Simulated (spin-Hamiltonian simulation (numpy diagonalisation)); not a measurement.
# Muonium with an anisotropic coupling

Computed from the exact levels of a muon and an electron spin that couple to one another. The muon's hyperfine coupling is 2860 MHz along its axis and 1420 MHz across it; the field makes 35.3° with the axis. In the right-hand plot larger points have a larger amplitude, and those under 0.02 are left out.

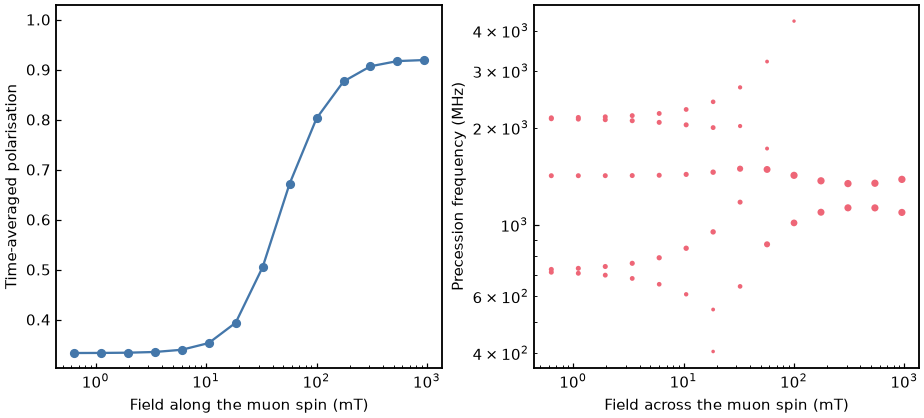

At the lowest field the muon keeps 33 % of its polarisation on average; at 950 mT along its spin it keeps 92 %. At 950 mT across the spin two frequencies remain, 1092.4 and 1383.3 MHz. Their sum, 2476 MHz, is close to the coupling for this field direction, √(A∥² cos²θ + A⊥² sin²θ) = 2474 MHz.
